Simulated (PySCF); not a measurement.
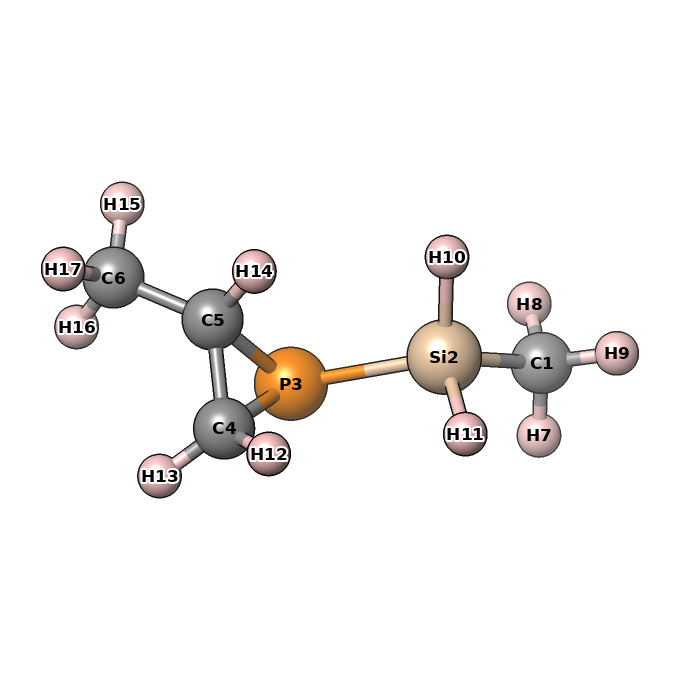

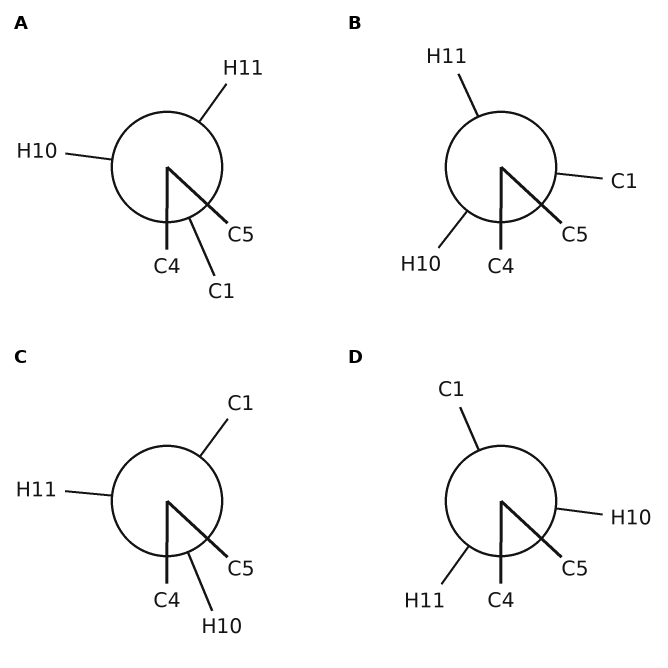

Distant atoms are faded towards the background colour. Bonds that would overlap in a projection are set slightly apart. The computed structure is the end point of a PBE0-D3(BJ)/def2-SVP optimisation. No frequency run is at hand to confirm it as a minimum.

Which Newman projection shows the view along P3–Si2, with P3 in front?

D. The torsion angle C4–P3–Si2–C1 is 157°, antiperiplanar (anti).

Time and hardware: the PBE0-D3(BJ)/def2-SVP geometry optimisation behind this (17 atoms in its input) took 30 s of wall time on one thread of Intel Xeon 6975P-C, with a peak memory of 0.58 GiB. The host was shared with other jobs.
